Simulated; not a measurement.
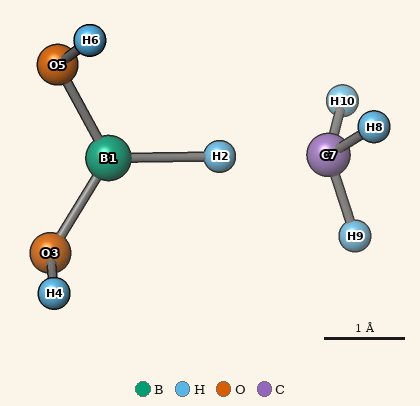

Fig. 1: The structure as given in the input (ball-and-stick view, seen at a tilt; atoms are numbered from 1 in the order of the input).

**Geometry relaxation, with input and output: CH6BO2 (part 1 of 2)**

- system: CH6BO2, multiplicity 2
- method: UKS PBE0/6-31G*

The input holds or restrains some coordinates. It belongs to a series of runs on one base structure; here: pulled along the bonds that form and break, towards end B. Figures and captions count atoms from 1; the log counts them from 0 in places.

**The input**
```yaml
crystal:
  periodic: [false, false, false]
  atoms:
    - { symbol: B, position_ang: [0.0, 0.0, 0.0] }
    - { symbol: H, position_ang: [0.0, 0.0, 1.44] }
    - { symbol: O, position_ang: [1.2211, 0.0, -0.705] }
    - { symbol: H, position_ang: [1.5209, -0.9519, -0.8599] }
    - { symbol: O, position_ang: [-1.2211, 0.0, -0.705] }
    - { symbol: H, position_ang: [-1.7308, -0.8467, -0.4965] }
    - { symbol: C, position_ang: [0.0, 0.0, 2.85] }
    - { symbol: H, position_ang: [-0.5653, -0.8805, 3.2205] }
    - { symbol: H, position_ang: [1.0452, -0.0494, 3.2205] }
    - { symbol: H, position_ang: [-0.4798, 0.9298, 3.2205] }
magnetization:
  spin_polarized: true
  initial_magnetization: 1
basis:
  gaussian: { orbitals: "6-31G*" }
hamiltonian:
  xc: pbe0
relax:
  f_tol: 0.15
  max_steps: 25
  restrain:
    - { distance: [1, 6], at: 1.11, k: 30.0 }
    - { distance: [0, 1], at: 2.39, k: 30.0 }
```

Run on 2 threads of Intel Xeon (Sapphire Rapids), 192 GiB of memory available, shared host.

Run as:
```bash
dft run input.yaml --threads 2 --pin off --max-ram 3072MiB --backend cpu --events-out ev --progress --plain --runs-dir out
```

**The program's output**
```
The last accepted step is kept in [file] (removed where the run ends without a failure and the disk answers)
Engine: dft, x86_64-unknown-linux-gnu
Functional definition: PBE0
  parameter a = 0.25
  parameter kappa = 0.804
  parameter beta = 0.06672455060314922
  exchange = (1 - a)*pbe_x(kappa = kappa, mu = beta*pi^2/3) + a*exact_x
  correlation = pbe_c(beta = beta)
800 factors; integrals over basis functions are off by at most 7.0e-4 eV
mean field evaluation 1: about -5889.4975 eV, gradient 4.5e1 eV
mean field evaluation 2: about -5882.7009 eV, gradient 6.2e1 eV
mean field evaluation 4: about -5896.9773 eV, gradient 1.9e0 eV
mean field evaluation 8: about -5897.0097 eV, gradient 1.5e-1 eV
mean field evaluation 16: about -5897.0099 eV, gradient 8.4e-5 eV
mean field -5897.00986039 eV, -216.7111152326 hartree, gradient 8.4e-5 eV, S^2 0.757867; 0 other end points of the search recorded, 0 dependent functions left out
the calculation of the forces begins
reference -5897.00987786 eV, -216.7111158747 hartree; 17, 16 occupied and 55, 56 virtual orbitals, 800 factors
relax step   1: F+E_penalty+E_count = -5897.00986039 eV  Δ(F+E_penalty+E_count) = +0.000e0 eV  max|allowed force component| = 1.883e0 eV/Å  E_restraint = 14.88750000 eV  max|allowed force component, restraints' pulls added| = 3.813e1 eV/Å  Δτ_max = 0.0000 Å  (29 SCF iters, accepted)
  distance H 1 - C 6 = 1.4100 Å
  distance B 0 - H 1 = 1.4400 Å
these checks for a lower state are left out or cut short: starts, cluster_reference, orbital_swaps, neighbouring_geometries, increment
800 factors; integrals over basis functions are off by at most 6.4e-4 eV
mean field -5897.46893185 eV, -216.7279857976 hartree, gradient 1.7e-5 eV, S^2 0.754456; 0 other end points of the search recorded, 0 dependent functions left out
[... from here on the field's lines of each further geometry are left out, up to the last ...]
relax step   2: F+E_penalty+E_count = -5897.46893185 eV  Δ(F+E_penalty+E_count) = -4.591e-1 eV  max|allowed force component| = 1.909e0 eV/Å  E_restraint = 5.80677048 eV  max|allowed force component, restraints' pulls added| = 2.354e1 eV/Å  Δτ_max = 0.1949 Å  (37 SCF iters, accepted)
relax step   3: F+E_penalty+E_count = -5897.45155887 eV  Δ(F+E_penalty+E_count) = +1.737e-2 eV  max|allowed force component| = 3.042e0 eV/Å  E_restraint = 1.13505183 eV  max|allowed force component, restraints' pulls added| = 5.426e0 eV/Å  Δτ_max = 0.1991 Å  (34 SCF iters, accepted)
relax step   4: F+E_penalty+E_count = -5897.79119927 eV  Δ(F+E_penalty+E_count) = -3.396e-1 eV  max|allowed force component| = 2.078e0 eV/Å  E_restraint = 0.06071410 eV  max|allowed force component, restraints' pulls added| = 1.329e0 eV/Å  Δτ_max = 0.1949 Å  (33 SCF iters, accepted)
relax step   5: F+E_penalty+E_count = -5898.16285516 eV  Δ(F+E_penalty+E_count) = -3.717e-1 eV  max|allowed force component| = 9.003e-1 eV/Å  E_restraint = 0.00423622 eV  max|allowed force component, restraints' pulls added| = 9.003e-1 eV/Å  Δτ_max = 0.2000 Å  (34 SCF iters, accepted)
relax step   6: F+E_penalty+E_count = -5898.19131012 eV  Δ(F+E_penalty+E_count) = -2.845e-2 eV  max|allowed force component| = 2.181e0 eV/Å  E_restraint = 0.03750964 eV  max|allowed force component, restraints' pulls added| = 2.181e0 eV/Å  Δτ_max = 0.1949 Å  (33 SCF iters, rejected (line search))
relax step   7: F+E_penalty+E_count = -5898.27559500 eV  Δ(F+E_penalty+E_count) = -1.127e-1 eV  max|allowed force component| = 8.971e-1 eV/Å  E_restraint = 0.00137010 eV  max|allowed force component, restraints' pulls added| = 8.971e-1 eV/Å  Δτ_max = 0.0974 Å  (31 SCF iters, accepted)
relax step   8: F+E_penalty+E_count = -5898.38906194 eV  Δ(F+E_penalty+E_count) = -1.135e-1 eV  max|allowed force component| = 1.081e0 eV/Å  E_restraint = 0.00335621 eV  max|allowed force component, restraints' pulls added| = 1.081e0 eV/Å  Δτ_max = 0.0963 Å  (31 SCF iters, accepted)
relax step   9: F+E_penalty+E_count = -5898.55323991 eV  Δ(F+E_penalty+E_count) = -1.642e-1 eV  max|allowed force component| = 1.257e0 eV/Å  E_restraint = 0.00233147 eV  max|allowed force component, restraints' pulls added| = 1.257e0 eV/Å  Δτ_max = 0.1500 Å  (30 SCF iters, accepted)
relax step  10: F+E_penalty+E_count = -5898.62090352 eV  Δ(F+E_penalty+E_count) = -6.766e-2 eV  max|allowed force component| = 1.163e0 eV/Å  E_restraint = 0.00115212 eV  max|allowed force component, restraints' pulls added| = 1.163e0 eV/Å  Δτ_max = 0.1463 Å  (31 SCF iters, accepted)
relax step  11: F+E_penalty+E_count = -5898.70507801 eV  Δ(F+E_penalty+E_count) = -8.417e-2 eV  max|allowed force component| = 4.332e-1 eV/Å  E_restraint = 0.00096921 eV  max|allowed force component, restraints' pulls added| = 4.332e-1 eV/Å  Δτ_max = 0.1997 Å  (35 SCF iters, accepted)
relax step  12: F+E_penalty+E_count = -5898.70880050 eV  Δ(F+E_penalty+E_count) = -3.722e-3 eV  max|allowed force component| = 3.002e-1 eV/Å  E_restraint = 0.00077717 eV  max|allowed force component, restraints' pulls added| = 2.414e-1 eV/Å  Δτ_max = 0.0537 Å  (31 SCF iters, accepted)
relax step  13: F+E_penalty+E_count = -5898.63463994 eV  Δ(F+E_penalty+E_count) = +7.416e-2 eV  max|allowed force component| = 1.573e0 eV/Å  E_restraint = 0.00137270 eV  max|allowed force component, restraints' pulls added| = 1.573e0 eV/Å  Δτ_max = 0.1998 Å  (35 SCF iters, rejected (line search))
relax step  14: F+E_penalty+E_count = -5898.71810394 eV  Δ(F+E_penalty+E_count) = -9.303e-3 eV  max|allowed force component| = 2.954e-1 eV/Å  E_restraint = 0.00100037 eV  max|allowed force component, restraints' pulls added| = 6.623e-2 eV/Å  Δτ_max = 0.0999 Å  (30 SCF iters, accepted)
relax step  15: F+E_penalty+E_count = -5898.70425864 eV  Δ(F+E_penalty+E_count) = +1.385e-2 eV  max|allowed force component| = 8.708e-1 eV/Å  E_restraint = 0.00191290 eV  max|allowed force component, restraints' pulls added| = 8.067e-1 eV/Å  Δτ_max = 0.0975 Å  (31 SCF iters, rejected (line search))
the calculation of the forces begins
reference -5898.72015854 eV, -216.7739675301 hartree; 17, 16 occupied and 55, 56 virtual orbitals, 800 factors
relax step  16: F+E_penalty+E_count = -5898.72014068 eV  Δ(F+E_penalty+E_count) = -2.037e-3 eV  max|allowed force component| = 3.131e-1 eV/Å  E_restraint = 0.00070852 eV  max|allowed force component, restraints' pulls added| = 1.435e-1 eV/Å  Δτ_max = 0.0471 Å  (30 SCF iters, accepted)
  distance H 1 - C 6 = 1.1055 Å
  distance B 0 - H 1 = 2.3952 Å
800 factors; integrals over basis functions are off by at most 4.4e-4 eV
mean field evaluation 128: about -5898.7087 eV, gradient 7.6e-2 eV
```

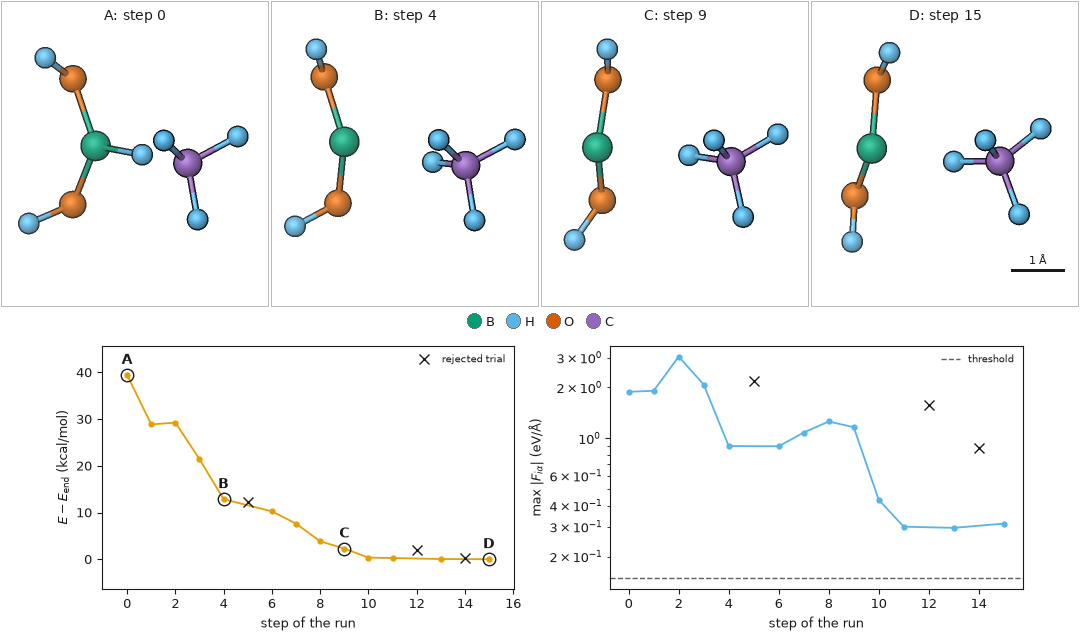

Fig. 2: Frames of the restrained relaxation (ball-and-stick view, seen at a tilt) above the curves, on which the letters mark them (the first geometry is step 0 here and step 1 in the log).

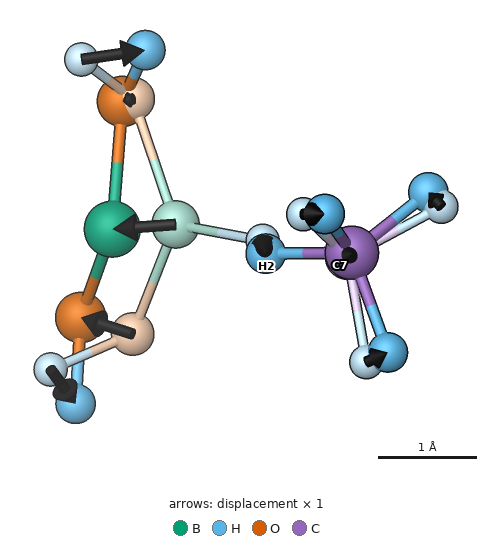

Fig. 3: Start (faint) and end (solid) with the displacements as black arrows, at true length (ball-and-stick view, seen at a tilt). The two geometries are laid on each other by the best rigid fit. The largest move after the best rigid fit is that of H6, 0.67 Å. Largest moves by element: H 0.67 Å, B 0.66 Å, O 0.65 Å, C 0.15 Å. Distances before and after: B1–H2 1.440 → 2.395 Å, H2–C7 1.410 → 1.106 Å, B1–O3 1.410 → 1.356 Å, O3–H4 1.010 → 0.961 Å. After 15 geometry steps the energy has fallen by 39.4 kcal/mol. The largest force component goes from 1.9 to 0.31 eV/Å. The line search rejected the trial steps at points 5, 12, 14 (counted from 0) and went back. (Atoms are counted from 1 in the order of the input.)

```
mean field -5898.72014068 eV, -216.7739668738 hartree, gradient 2.0e-5 eV, S^2 0.752137; 1 other end points of the search recorded, 0 dependent functions left out
the calculation of the forces begins
reference -5898.72015854 eV, -216.7739675301 hartree; 17, 16 occupied and 55, 56 virtual orbitals, 800 factors
Total energy: -5898.72015854 eV, -216.7739675301 hartree
Atom 0 at     0.061225    -0.454483    -0.475894 Å, force    -0.014399     0.075601    -0.299307 eV/Å
Atom 1 at     0.045777    -0.336890     1.916402 Å, force    -0.015748     0.051684     0.313116 eV/Å
Atom 2 at     1.100374    -0.210318    -1.312087 Å, force    -0.143465    -0.011560     0.041433 eV/Å
Atom 3 at     1.922330    -0.559901    -0.957258 Å, force     0.102607    -0.021952     0.024865 eV/Å
Atom 4 at    -1.186126    -0.047309    -0.817939 Å, force     0.081156    -0.078412     0.089881 eV/Å
Atom 5 at    -1.822071    -0.285146    -0.134048 Å, force    -0.028272     0.034200    -0.028248 eV/Å
Atom 6 at    -0.059416    -0.047566     2.978220 Å, force     0.029161    -0.038675    -0.126564 eV/Å
Atom 7 at    -0.601334    -0.828258     3.519176 Å, force     0.004462     0.008724    -0.005599 eV/Å
Atom 8 at     0.935326     0.074077     3.416543 Å, force    -0.028611     0.001071    -0.001322 eV/Å
Atom 9 at    -0.605885     0.897094     3.051985 Å, force     0.013109    -0.020681    -0.008255 eV/Å
Dipole moment:     0.072259    -0.211173     0.323678 e Å
```

**Trajectory as extended XYZ (Å, eV, eV/Å), 16 frames, from step=1 to step=16**
```
10
Properties=species:S:1:pos:R:3:forces:R:3 step=1 energy=-5897.00986
B     0.0000    0.0000    0.0000   -0.0347  -0.3399  -1.7444
H     0.0000    0.0000    1.4400    0.0035  -0.0056   0.6298
O     1.2211    0.0000   -0.7050   -0.6022  -1.5357   0.6048
H     1.5209   -0.9519   -0.8599   -0.5412   1.8522   0.2233
O    -1.2211    0.0000   -0.7050    0.4987  -1.8445   0.8144
H    -1.7308   -0.8467   -0.4965    0.6837   1.8829  -0.0633
C     0.0000    0.0000    2.8500    0.0175   0.0094   0.9354
H    -0.5653   -0.8805    3.2205    0.2103   0.3404  -0.4447
H     1.0452   -0.0494    3.2205   -0.4237   0.0209  -0.4791
H    -0.4798    0.9298    3.2205    0.1881  -0.3800  -0.4761
10
Properties=species:S:1:pos:R:3:forces:R:3 step=2 energy=-5897.46893
B    -0.0011   -0.0040   -0.1425   -0.0831  -0.3148   0.1904
H     0.0000   -0.0001    1.6349    0.0076   0.0031   1.9089
O     1.2341   -0.0061   -0.7246   -0.0103  -0.7494  -0.4049
H     1.5202   -0.9430   -0.8605   -0.1609   0.9844  -0.0046
O    -1.2343   -0.0098   -0.7292   -0.1040  -1.1565  -0.5259
H    -1.7287   -0.8356   -0.4935    0.3583   1.2419   0.0492
C     0.0001    0.0000    2.8532    0.0039   0.0034  -0.7320
H    -0.5639   -0.8782    3.2160    0.1727   0.2744  -0.1436
H     1.0424   -0.0492    3.2156   -0.3368   0.0164  -0.1686
H    -0.4786    0.9273    3.2156    0.1525  -0.3028  -0.1688
```

Time and hardware: the PBE0/6-31G* relaxation behind this (10 atoms in its input) needed 26 s of wall time on 2 threads of Intel Xeon Platinum 8488C (Sapphire Rapids). The machine was shared, and the program was a development build.
